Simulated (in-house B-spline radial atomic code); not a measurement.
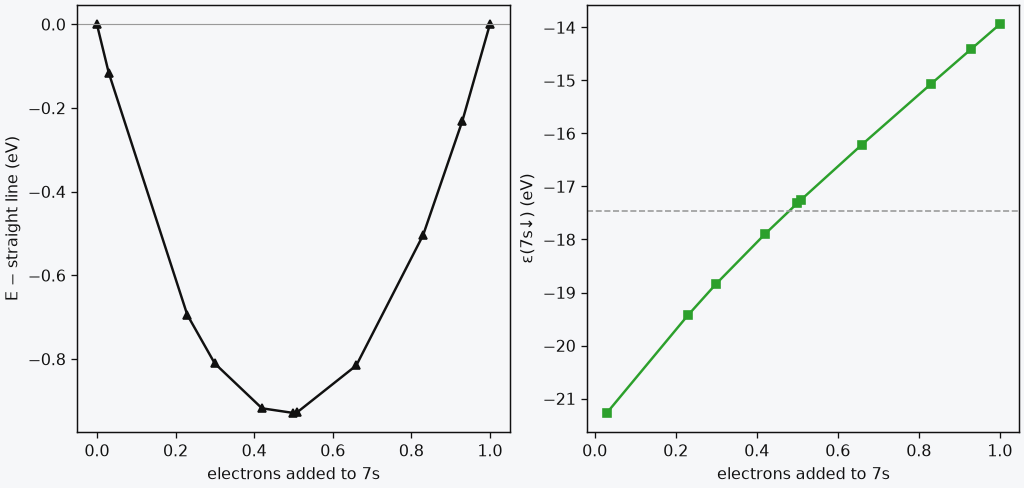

The occupation of the 7s shell is varied from Hs²⁺ ([Rn] 5f14 6d5 7s1 (high spin)) to Hs⁺ ([Rn] 5f14 6d5 7s2 (high spin)), with spherical fractional occupations. The plot shows the total energy less the straight line between the end points, and the eigenvalue of 7s↓ (the dashed line is minus the energy to take the whole electron out). The values are computed.

Q: Was this Hartree-Fock or a semilocal functional, and how does the plot tell?

A: It was a semilocal functional (LDA, GGA or meta-GGA): scalar-relativistic (spin-free one-electron X2C) revTPSS, spin-polarised, spherical fractional occupations, Fermi nucleus, basis-set limit, computed with an in-house B-spline radial code. The curve is convex (below the straight line), with the largest deviation among the points computed, −0.93 eV, at 0.5. The end points differ by 17.5 eV, the energy to take the electron out. The eigenvalue, which is the slope of the energy (Janak's theorem), moves from −21.3 eV at 0.03 to −13.9 eV at 1; for a straight line it would stay constant, and a parabola would sag by an eighth of this change, scaled to a whole electron, 0.94 eV. Convexity is the delocalisation error: fractional charges are too low in energy. For an s shell Hartree-Fock would as a rule bend the other way.

Timing: 11 timed runs behind this took 0.38 to 0.49 s of wall time each (median 0.39 s), on one thread (processor not recorded).
